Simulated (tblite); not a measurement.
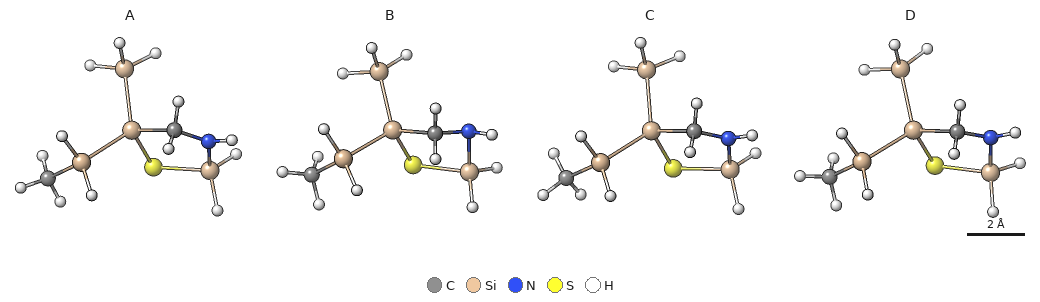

4 geometries from one relaxation of C₂H₁₃NSSi₄, in shuffled order. The picture is a ball-and-stick view, seen face on.

These are results of tblite, GFN2-xTB geometry optimisation, gas phase, not measurements. 

Q: Put them in the order of the run, from the start to the converged end.

A: B, D, A, C. They are steps 0, 25, 70, 126, at +19.3 kcal/mol, +1.72 kcal/mol, +0.38 kcal/mol relative to the last. The atom that moves furthest after the best rigid fit is an H atom (1.00 Å). By element the largest moves are H 1.00 Å, Si 0.36 Å, N 0.31 Å, C 0.26 Å, S 0.15 Å. Among the contacts that change: Si–Si 2.207 → 2.341 Å, Si–Si 2.234 → 2.339 Å, N–Si 1.796 → 1.714 Å, C–Si 1.867 → 1.933 Å. Bond angles that change, for instance: C–N–Si 107.5° → 123.0°, Si–N–H 105.5° → 117.3°, Si–Si–Si 112.2° → 123.5°. Among other motions, torsion angles change about C–Si by about 40°, S–Si by about 20°. Over 126 geometry steps the energy falls by 19.3 kcal/mol.

Run time: the GFN2-xTB geometry optimisation behind this (21 atoms in its input) took 2.9 s of wall time on one thread of Arm Neoverse N1, with a peak memory of 0.18 GiB. The host was shared with other jobs.
